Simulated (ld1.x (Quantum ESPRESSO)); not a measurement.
# Pseudopotential generation for Ce: PAW, PBEsol

Aim: build the potential from the settings below, then test how well it stands in for the atom: other configurations, scattering, ghost states and the plane-wave cutoff that it needs.

Program: ld1.x (Quantum ESPRESSO) 7.5. Reference atom: PBEsol, scalar-relativistic, spherical and spin-unpolarised. All values are calculated.

### Step 1. Settings

The settings as typed:

```
element                 : cerium (Ce, Z = 58)
type                    : PAW
frozen core             : [Kr] 4d10
valence charge          : 12
reference configuration : 4f1 5s2 5p6 5d1 6s0 6p0 (charge +2)
partial waves           : 5s (bound): rcut 1.90, rcutus 2.05 bohr; 6s (bound, empty): rcut 1.90, rcutus 2.05 bohr; 5p (bound): rcut 2.20, rcutus 2.60 bohr; 6p (bound, empty): rcut 2.20, rcutus 2.60 bohr; 5d (bound): rcut 2.60, rcutus 3.60 bohr; 5d channel at -0.65 Ry: rcut 2.60, rcutus 3.60 bohr; 4f (bound): rcut 1.40, rcutus 1.70 bohr; 4f channel at 0.15 Ry: rcut 1.40, rcutus 1.70 bohr
local potential         : all-electron potential smoothed inside 2.25 bohr (lloc = -2)
core correction         : Bessel-smoothed model core, default radius (core density twice the valence density)
augmentation charge     : PSQ, radius 1.10 bohr
```

The nodes and maxima of the atom's own shells, from an earlier all-electron run, set the scale for the radii.

All-electron outer shells of the reference configuration (PBEsol, scalar-relativistic, ld1.x):

```csv
shell,level (eV),outermost node (bohr),outermost maximum (bohr)
4p,-223.68,0.33,0.62
4d,-123.26,0.31,0.66
5s,-53.40,0.75,1.37
5p,-35.94,0.81,1.55
4f,-18.22,–,0.71
5d,-14.82,0.92,2.10
6s,-13.62,1.79,3.37
6p,-9.91,2.08,4.06
```

### Step 2. Generation

File Ce.in:

```
 &input
   title='Ce', zed=58., rel=1, dft='PBESOL', iswitch=3,
   config='[Xe] 4f1 5d1 6s0 6p0',
   nld=4, rlderiv=3.90, eminld=-6.0, emaxld=5.0, deld=0.02
 /
 &inputp
   pseudotype=3, lpaw=.true., tm=.true., lloc=-2, rcloc=2.25,
   nlcc=.true., new_core_ps=.true.,
   which_augfun='PSQ', rmatch_augfun=1.10,
   file_pseudopw='Ce.UPF', file_wfcaegen='ae.wfc', file_wfcncgen='nc.wfc', file_beta='beta', file_chi='chi', file_wfcusgen='us.wfc'
 /
8
5S  1  0   2.00   0.00  1.90  2.05  0.0
6S  2  0   0.00   0.00  1.90  2.05  0.0
5P  2  1   6.00   0.00  2.20  2.60  0.0
6P  3  1   0.00   0.00  2.20  2.60  0.0
5D  3  2   1.00   0.00  2.60  3.60  0.0
5D  3  2   0.00  -0.65  2.60  3.60  0.0
4F  4  3   1.00   0.00  1.40  1.70  0.0
4F  4  3   0.00   0.15  1.40  1.70  0.0
 &test
   configts(1)='4f1 5s2 5p6 5d1 6s0 6p0'
 /
```

Started as:

```
$ ld1.x < Ce.in > Ce.out
```

What the program wrote to Ce.out (without the banner and most projector matrices):

```text
     Program LD1 v.7.5
     --------------------------- All-electron run ----------------------------

     Ce
     scalar relativistic calculation

     atomic number is 58.00
     dft =PBESOL   lsd =0 sic =0 latt =0  beta=0.20 tr2=1.0E-14
     Exchange-correlation= PBESOL
                           (   1   4  10   8   0   0   0)
     mesh =1255 r(mesh) = 100.94310 a.u. xmin = -7.00 dx = 0.01250
     1 Ry =  13.60569312 eV, c = 137.03599908

     n l     nl                  e(Ry)          e(Ha)          e(eV)
     1 0     1S 1( 2.00)     -2959.4843     -1479.7421    -40265.8348
     2 0     2S 1( 2.00)      -474.6746      -237.3373     -6458.2776
     2 1     2P 1( 6.00)      -425.2715      -212.6358     -5786.1138
     3 0     3S 1( 2.00)      -102.9407       -51.4704     -1400.5797
     3 1     3P 1( 6.00)       -87.2311       -43.6156     -1186.8398
     4 0     4S 1( 2.00)       -21.5691       -10.7846      -293.4626
     4 1     4P 1( 6.00)       -16.4399        -8.2200      -223.6764
     3 2     3D 1(10.00)       -64.9041       -32.4520      -883.0650
     5 0     5S 1( 2.00)        -3.9250        -1.9625       -53.4024
     5 1     5P 1( 6.00)        -2.6416        -1.3208       -35.9412
     4 2     4D 1(10.00)        -9.0591        -4.5295      -123.2550
     4 3     4F 1( 1.00)        -1.3391        -0.6696       -18.2196
     5 2     5D 1( 1.00)        -1.0891        -0.5445       -14.8174
     6 0     6S 1( 0.00)        -1.0014        -0.5007       -13.6244
     6 1     6P 1( 0.00)        -0.7286        -0.3643        -9.9135

     final scf error:  5.8E-15 reached in  34 iterations

     Etot =  -17712.939444 Ry,   -8856.469722 Ha, -240996.818376 eV

     Ekin =   18773.604541 Ry,    9386.802270 Ha,  255427.902194 eV
     Encl =  -42861.376131 Ry,  -21430.688066 Ha, -583158.730471 eV
     Eh   =    6785.886754 Ry,    3392.943377 Ha,   92326.692745 eV
     Exc  =    -411.054607 Ry,    -205.527304 Ha,   -5592.682844 eV

     normalization and overlap integrals

     s(1S/1S) =  1.000000  <r> =   0.0246  <r2> =    0.0008  r(max) =   0.0158
     s(2S/2S) =  1.000000  <r> =   0.1052  <r2> =    0.0131  r(max) =   0.0887
     s(2P/2P) =  1.000000  <r> =   0.0924  <r2> =    0.0104  r(max) =   0.0717
     s(3S/3S) =  1.000000  <r> =   0.2788  <r2> =    0.0888  r(max) =   0.2534
     s(3P/3P) =  1.000000  <r> =   0.2768  <r2> =    0.0888  r(max) =   0.2502
     s(4S/4S) =  1.000000  <r> =   0.6374  <r2> =    0.4584  r(max) =   0.5928
     s(4P/4P) =  1.000000  <r> =   0.6750  <r2> =    0.5179  r(max) =   0.6154
     s(3D/3D) =  1.000000  <r> =   0.2537  <r2> =    0.0758  r(max) =   0.2049
     s(5S/5S) =  1.000000  <r> =   1.5139  <r2> =    2.5722  r(max) =   1.3697
     s(5P/5P) =  1.000000  <r> =   1.7449  <r2> =    3.4392  r(max) =   1.5520
     s(4D/4D) =  1.000000  <r> =   0.7444  <r2> =    0.6426  r(max) =   0.6551
     s(4F/4F) =  1.000000  <r> =   1.0859  <r2> =    1.5389  r(max) =   0.7061
     s(5D/5D) =  1.000000  <r> =   2.5283  <r2> =    7.3847  r(max) =   2.0950
     s(6S/6S) =  1.000000  <r> =   3.6844  <r2> =   15.1527  r(max) =   3.3688
     s(6P/6P) =  1.000000  <r> =   4.4520  <r2> =   22.1256  r(max) =   4.0636

     ------------------------ End of All-electron run ------------------------

     --------------------- Generating PAW atomic setup --------------------

      Generating local potential from pseudized AE potential:
      Matching radius rcloc =   2.2500
      Enforcing V''(0)=0 (lloc=-2)

      Local pseudo, rcloc= 2.258 Estimated cut-off energy=     6.09 Ry

      Computing core charge for nlcc:

       r > 1.09 : true rho core
      Core charge pseudized with two Bessel functions
      Integrated core pseudo-charge :  21.70
      Wfc-us  5S rcutus= 2.043  Estimated cut-off energy=    12.61 Ry
      Wfc-us  6S rcutus= 2.043  Estimated cut-off energy=    23.66 Ry
      Wfc-us  5P rcutus= 2.624  Estimated cut-off energy=    12.37 Ry
      Wfc-us  6P rcutus= 2.624  Estimated cut-off energy=    22.84 Ry
      Wfc-us  5D rcutus= 3.631  Estimated cut-off energy=     9.05 Ry
      Wfc-us  5D rcutus= 3.631  Estimated cut-off energy=    14.45 Ry
      Wfc-us  4F rcutus= 1.715  Estimated cut-off energy=    54.08 Ry
      Wfc-us  4F rcutus= 1.715  Estimated cut-off energy=    90.35 Ry

     Required augmentation: PSQ   radius:    1.100000

     Q pseudized with Bessel functions
     Expected ecutrho=     507.4219 due to l1=  2   l2=  3

     Estimated PAW energy = -473.582191 Ryd

     The PAW screened D coefficients
     3.37961     1.28997     0.00000     0.00000     0.00000     0.00000
     0.00000     0.00000
     1.28997     0.50368     0.00000     0.00000     0.00000     0.00000
     0.00000     0.00000
     0.00000     0.00000    -0.11884     0.42065     0.00000     0.00000
     0.00000     0.00000
     0.00000     0.00000     0.42065     0.13131     0.00000     0.00000
     0.00000     0.00000
     0.00000     0.00000     0.00000     0.00000    -0.33667    -0.07079
     0.00000     0.00000
     0.00000     0.00000     0.00000     0.00000    -0.07079    -0.01245
     0.00000     0.00000
     0.00000     0.00000     0.00000     0.00000     0.00000     0.00000
    -3.15237    -2.63402
     0.00000     0.00000     0.00000     0.00000     0.00000     0.00000
    -2.63402    -4.95150

     The PAW descreened D coefficients (US)
    -1.37051    -0.62641     0.00000     0.00000     0.00000     0.00000
     0.00000     0.00000
    -0.62641    -0.29053     0.00000     0.00000     0.00000     0.00000
     0.00000     0.00000
     0.00000     0.00000    -0.27532    -0.65350     0.00000     0.00000
     0.00000     0.00000
     0.00000     0.00000    -0.65350    -0.97887     0.00000     0.00000
     0.00000     0.00000
     0.00000     0.00000     0.00000     0.00000     0.79707     0.34803
     0.00000     0.00000
     0.00000     0.00000     0.00000     0.00000     0.34803    -0.01759
     0.00000     0.00000
     0.00000     0.00000     0.00000     0.00000     0.00000     0.00000
     0.40021    -0.62465
     0.00000     0.00000     0.00000     0.00000     0.00000     0.00000
    -0.62465    -4.87337

     ------------------- End of pseudopotential generation -------------------

     [... the all-electron block is printed once more ...]


     Computing logarithmic derivative in   3.88968
     Computing logarithmic derivative in   3.88968
     Computing the partial wave expansion
     R is outside the sphere for l=    0 j= 0.00
     R is outside the sphere for l=    0 j= 0.00
     R is outside the sphere for l=    1 j= 0.00
     R is outside the sphere for l=    1 j= 0.00
     R is outside the sphere for l=    2 j= 0.00
     R is outside the sphere for l=    2 j= 0.00
     R is outside the sphere for l=    3 j= 0.00
     R is outside the sphere for l=    3 j= 0.00

     ---------------------- Testing the pseudopotential ----------------------

     Ce
     scalar relativistic calculation

     atomic number is 58.00   valence charge is 12.00
     dft = SLA  PW   PSX  PSC   lsd =0 sic =0 latt =0  beta=0.20 tr2=1.0E-14
     mesh =1255 r(mesh) = 100.94310 xmin = -7.00 dx = 0.01250

     n l     nl             e AE (Ry)        e PS (Ry)    De AE-PS (Ry)
     4 3     4F   1( 1.00)       -1.33911       -1.33911       -0.00000
     1 0     5S   1( 2.00)       -3.92501       -3.92500       -0.00000
     2 1     5P   1( 6.00)       -2.64163       -2.64163       -0.00000
     3 2     5D   1( 1.00)       -1.08906       -1.08906       -0.00000
     2 0     6S   1( 0.00)       -1.00138       -1.00137       -0.00000
     3 1     6P   1( 0.00)       -0.72863       -0.72863       -0.00000

     eps = 3.8E-16  iter =  6

     Etot =  -17712.939444 Ry,   -8856.469722 Ha, -240996.818376 eV
     Etotps =  -473.582189 Ry,    -236.791095 Ha,   -6443.413933 eV

     Ekin =     137.611594 Ry,      68.805797 Ha,    1872.301113 eV
     Encl =    -252.953048 Ry,    -126.476524 Ha,   -3441.601542 eV
     Ehrt =      52.813873 Ry,      26.406937 Ha,     718.569352 eV
     Ecxc =    -411.054608 Ry,    -205.527304 Ha,   -5592.682856 eV
     (Ecc =     -61.154987 Ry,     -30.577494 Ha,    -832.055987 eV)

     ---------------------- End of pseudopotential test ----------------------
```

Run time: 2.2 s. Hardware: 1 thread of Neoverse-V2, shared host. This counts the later configuration tests of the new file too.

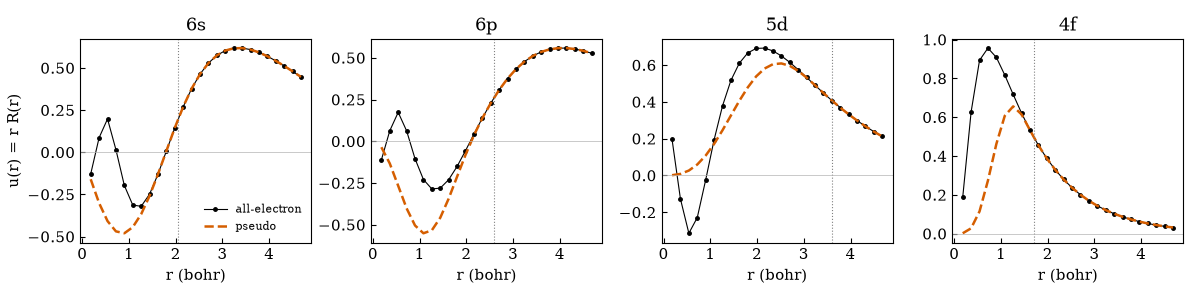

All-electron and pseudo partial waves (6s, 6p, 5d, 4f), with the matching radii dotted. The curves join 26 sampled radii, too few to resolve the innermost nodes.

### Step 3. Transferability test

File Ce.test.in:

```
 &input
   title='Ce', zed=58., rel=1, dft='PBESOL', iswitch=2,
   config='[Xe] 4f1 5d1 6s0 6p0'
 /
 &test
   file_pseudo='Ce.UPF', nconf=8,
   configts(1)='4f1 5s2 5p6 5d1 6s0 6p0',
   configts(2)='4f1 5s2 5p6 5d1 6s2 6p0',
   configts(3)='4f1 5s2 5p6 5d1 6s1 6p0',
   configts(4)='4f1 5s2 5p6 5d0 6s0 6p0',
   configts(5)='4f1 5s2 5p6 5d0 6s2 6p1',
   configts(6)='4f1 5s2 5p6 5d1 6s1.5 6p0',
   configts(7)='4f0 5s2 5p6 5d2 6s2 6p0',
   configts(8)='4f2 5s2 5p6 5d1 6s0 6p0'
 /
```

Started as:

```
$ ld1.x < Ce.test.in > Ce.test.out
```

Ce.test.out, the pseudopotential blocks:

```text
     ---------------------- Testing the pseudopotential ----------------------

     Ce
     scalar relativistic calculation

     atomic number is 58.00   valence charge is 12.00
     dft =SLA  PW   PSX  PSC   lsd =0 sic =0 latt =0  beta=0.20 tr2=1.0E-14
     mesh =1255 r(mesh) = 100.94310 xmin = -7.00 dx = 0.01250

     n l     nl             e AE (Ry)        e PS (Ry)    De AE-PS (Ry)
     4 3     4F   1( 1.00)       -1.33911       -1.33911       -0.00000
     1 0     5S   1( 2.00)       -3.92501       -3.92500       -0.00000
     2 1     5P   1( 6.00)       -2.64163       -2.64163       -0.00000
     3 2     5D   1( 1.00)       -1.08906       -1.08906       -0.00000
     2 0     6S   1( 0.00)       -1.00138       -1.00137       -0.00000
     3 1     6P   1( 0.00)       -0.72863       -0.72863       -0.00000

     eps = 6.1E-16  iter =  6

     Etot =  -17712.939444 Ry,   -8856.469722 Ha, -240996.818376 eV
     Etotps =  -473.582189 Ry,    -236.791095 Ha,   -6443.413933 eV

     Ekin =     137.611593 Ry,      68.805797 Ha,    1872.301110 eV
     Encl =    -252.953048 Ry,    -126.476524 Ha,   -3441.601539 eV
     Ehrt =      52.813873 Ry,      26.406937 Ha,     718.569352 eV
     Ecxc =    -411.054608 Ry,    -205.527304 Ha,   -5592.682856 eV
     (Ecc =     -61.154987 Ry,     -30.577494 Ha,    -832.055987 eV)

     ---------------------- End of pseudopotential test ----------------------

     ---------------------- Testing the pseudopotential ----------------------

     Ce
     [...]
     n l     nl             e AE (Ry)        e PS (Ry)    De AE-PS (Ry)
     4 3     4F   1( 1.00)       -0.39859       -0.40237        0.00378
     1 0     5S   1( 2.00)       -2.98496       -2.98804        0.00308
     2 1     5P   1( 6.00)       -1.70699       -1.70967        0.00268
     3 2     5D   1( 1.00)       -0.22586       -0.22849        0.00263
     2 0     6S   1( 2.00)       -0.27709       -0.27772        0.00063
     3 1     6P   1( 0.00)       -0.09807       -0.09825        0.00018

     eps = 9.4E-15  iter = 26

     Etot =  -17714.199227 Ry,   -8857.099613 Ha, -241013.958600 eV
     Etotps =  -474.843310 Ry,    -237.421655 Ha,   -6460.572357 eV
     dEtot_ae =      -1.259783 Ry
     dEtot_ps =      -1.261121 Ry,   Delta E=       0.001338 Ry

     [...]
     ---------------------- End of pseudopotential test ----------------------

     ---------------------- Testing the pseudopotential ----------------------

     Ce
     [...]
     n l     nl             e AE (Ry)        e PS (Ry)    De AE-PS (Ry)
     4 3     4F   1( 1.00)       -0.83377       -0.83618        0.00241
     1 0     5S   1( 2.00)       -3.42029       -3.42226        0.00197
     2 1     5P   1( 6.00)       -2.14109       -2.14284        0.00175
     3 2     5D   1( 1.00)       -0.63096       -0.63254        0.00159
     2 0     6S   1( 1.00)       -0.62599       -0.62666        0.00068
     3 1     6P   1( 0.00)       -0.39981       -0.40021        0.00040

     eps = 8.3E-15  iter = 19

     Etot =  -17713.750676 Ry,   -8856.875338 Ha, -241007.855756 eV
     Etotps =  -474.393965 Ry,    -237.196982 Ha,   -6454.458702 eV
     dEtot_ae =      -0.811232 Ry
     dEtot_ps =      -0.811775 Ry,   Delta E=       0.000543 Ry

     [...]
     ---------------------- End of pseudopotential test ----------------------

     ---------------------- Testing the pseudopotential ----------------------

     Ce
     [...]
     n l     nl             e AE (Ry)        e PS (Ry)    De AE-PS (Ry)
     4 3     4F   1( 1.00)       -2.10925       -2.11136        0.00211
     1 0     5S   1( 2.00)       -4.68301       -4.68374        0.00073
     2 1     5P   1( 6.00)       -3.37682       -3.37732        0.00050
     3 2     5D   1( 0.00)       -1.73585       -1.73634        0.00049
     2 0     6S   1( 0.00)       -1.50786       -1.50790        0.00004
     3 1     6P   1( 0.00)       -1.17120       -1.17166        0.00046

     eps = 2.5E-15  iter = 17

     Etot =  -17711.532899 Ry,   -8855.766449 Ha, -240977.681355 eV
     Etotps =  -472.175541 Ry,    -236.087770 Ha,   -6424.275506 eV
     dEtot_ae =       1.406545 Ry
     dEtot_ps =       1.406648 Ry,   Delta E=      -0.000103 Ry

     [...]
     ---------------------- End of pseudopotential test ----------------------

     ---------------------- Testing the pseudopotential ----------------------

     Ce
     [...]
     n l     nl             e AE (Ry)        e PS (Ry)    De AE-PS (Ry)
     4 3     4F   1( 1.00)       -0.62318       -0.62341        0.00023
     1 0     5S   1( 2.00)       -3.20679       -3.20715        0.00036
     2 1     5P   1( 6.00)       -1.91565       -1.91593        0.00028
     3 2     5D   1( 0.00)       -0.37445       -0.37460        0.00015
     2 0     6S   1( 2.00)       -0.36630       -0.36630        0.00001
     3 1     6P   1( 1.00)       -0.15963       -0.15966        0.00003

     eps = 4.7E-15  iter = 19

     Etot =  -17714.028910 Ry,   -8857.014455 Ha, -241011.641325 eV
     Etotps =  -474.672012 Ry,    -237.336006 Ha,   -6458.241735 eV
     dEtot_ae =      -1.089467 Ry
     dEtot_ps =      -1.089823 Ry,   Delta E=       0.000357 Ry

     [...]
     ---------------------- End of pseudopotential test ----------------------

     ---------------------- Testing the pseudopotential ----------------------

     Ce
     [...]
     n l     nl             e AE (Ry)        e PS (Ry)    De AE-PS (Ry)
     4 3     4F   1( 1.00)       -0.60641       -0.60968        0.00327
     1 0     5S   1( 2.00)       -3.19293       -3.19561        0.00268
     2 1     5P   1( 6.00)       -1.91462       -1.91698        0.00236
     3 2     5D   1( 1.00)       -0.42070       -0.42293        0.00224
     2 0     6S   1( 1.50)       -0.44719       -0.44792        0.00073
     3 1     6P   1( 0.00)       -0.24410       -0.24445        0.00035

     eps = 9.2E-15  iter = 23

     Etot =  -17714.018638 Ry,   -8857.009319 Ha, -241011.501569 eV
     Etotps =  -474.662336 Ry,    -237.331168 Ha,   -6458.110078 eV
     dEtot_ae =      -1.079195 Ry
     dEtot_ps =      -1.080147 Ry,   Delta E=       0.000952 Ry

     [...]
     ---------------------- End of pseudopotential test ----------------------
```

2 tests gave no usable energy difference (4f0 5s2 5p6 5d2 6s2 6p0; 4f2 5s2 5p6 5d1 6s0 6p0); the test run stopped with "negative rho".

Excitation and ionisation energies from 4f1 5s2 5p6 5d1 6s0 6p0, with the error of the potential.

| valence configuration | charge | ΔE all-electron (eV) | error AE − PS (meV) |
| --- | --- | --- | --- |
| 4f1 5s2 5p6 5d1 6s2 6p0 | 0 | -17.140 | +18 |
| 4f1 5s2 5p6 5d1 6s1 6p0 | +1 | -11.037 | +7.4 |
| 4f1 5s2 5p6 5d0 6s0 6p0 | +3 | 19.137 | -1.4 |
| 4f1 5s2 5p6 5d0 6s2 6p1 | 0 | -14.823 | +4.9 |
| 4f1 5s2 5p6 5d1 6s1.5 6p0 | +0.5 | -14.683 | +13 |

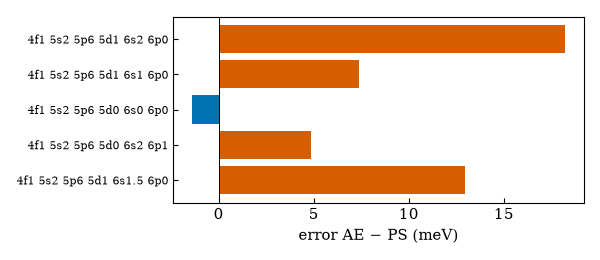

Error of the potential in each test configuration.

### Step 4. Does it scatter like the atom?

Taken from the files of the generation run. The phase is arctan(r·u′/u) with u = r·R, unwrapped, with energies in Ry. A pole is an energy at which the radial function vanishes at the test radius. The pseudo phase is shifted by a multiple of π to meet the all-electron one at the reference energy. Levels narrower than the energy grid can be missing from the poles. Left out: d, where the overlap operator is not positive , so their phases aren't trusted. The last column is the largest difference on the grid between −1 and +1 Ry.

| channel | radius (bohr) | reference (Ry) | poles AE | poles PS | window around the reference with phases within 0.05 rad (Ry) | largest difference near zero (rad) |
| --- | --- | --- | --- | --- | --- | --- |
| s | 3.89 | -1.00 | -3.92, -0.09, 4.26 | -3.92, -0.09, 4.01 | below 1.6 | 0.002 |
| p | 3.89 | -0.73 | -2.62, 0.68 | -2.62, 0.63, 3.31 | below 1.4 | 0.012 |
| f | 3.89 | -1.34 | -1.32, 0.96, 4.26 | -1.32, 0.96, 4.35 | below 2.3 | 0.000 |

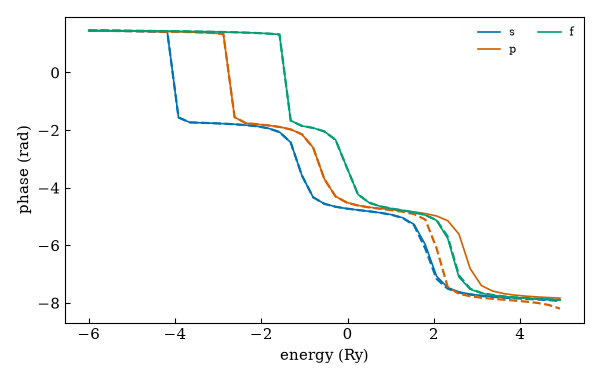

All-electron (solid) and pseudo (dashed) phases against energy.

### Step 5. Cutoff and ghost test in a Bessel basis

A separate test, outside the generator: the pseudo-atom's Hamiltonian at the reference potential is diagonalised in spherical Bessel functions j_l(qr) that vanish at 20 bohr, with q² up to the cutoff.

No cutoffs are read. The overlap operator is not positive in d (lowest eigenvalue -0.299), so the test is not defined there. The ghost test is not conclusive.

### Step 6. Outcome

| quantity | value |
| --- | --- |
| cutoffs | not determined |
| bound ghosts | not determined |
| largest test error (AE − PS) | +18 meV, for 4f1 5s2 5p6 5d1 6s2 6p0 (2 tests unsolved) |
| largest phase difference near zero energy, channels read | 0.012 rad |
| lowest eigenvalue of the overlap (Bessel basis) | -0.299 (d) |
| density cutoff estimated by the generator | 507 Ry |

In words: The overlap operator is not positive definite in d, so a plane-wave run would break down once the basis is large enough. By total energies transferability is good where solved: the largest error is 18 meV on 17.1 eV, for 4f1 5s2 5p6 5d1 6s2 6p0. The test run broke off, so later configurations gave nothing; the verdict rests on few tests. No cutoffs are read. Ghosts could not be judged. Near zero energy the phases of the channels with partial waves that could be evaluated agree within 0.012 rad. These are tests on the free atom; a crystal test is still owed.
